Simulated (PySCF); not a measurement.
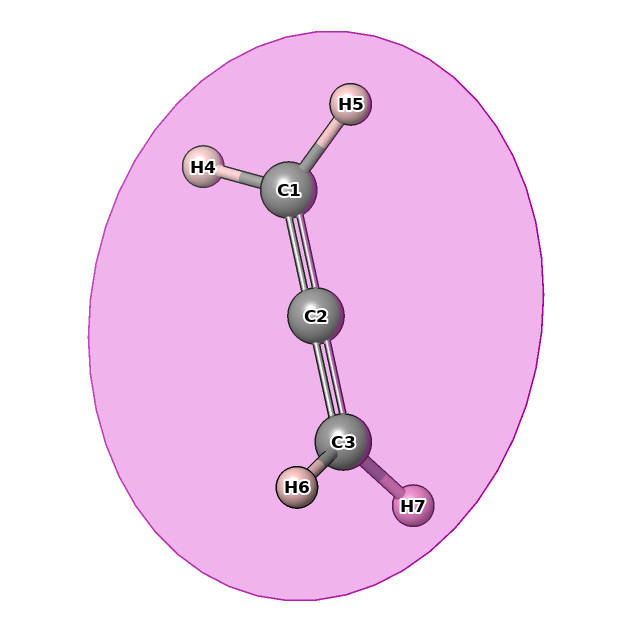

A disc through the centre of mass is drawn in. Distant atoms are faded towards the background colour. Computed geometry: PBE0-D3(BJ)/def2-SVP optimisation. No frequency run is at hand to confirm it as a minimum.

Q: Is the plane of the disc a mirror plane of the structure?

A: Yes. The reflection leaves C1, C2, C3, H4, H5 in place and moves H6 ↔ H7. The point group is D2d.

Cost: the PBE0-D3(BJ)/def2-SVP geometry optimisation behind this (7 atoms in its input) took 3.9 s of wall time on one thread of Arm Neoverse V1, with a peak memory of 0.28 GiB. The host was shared with other jobs, which can slow a run.
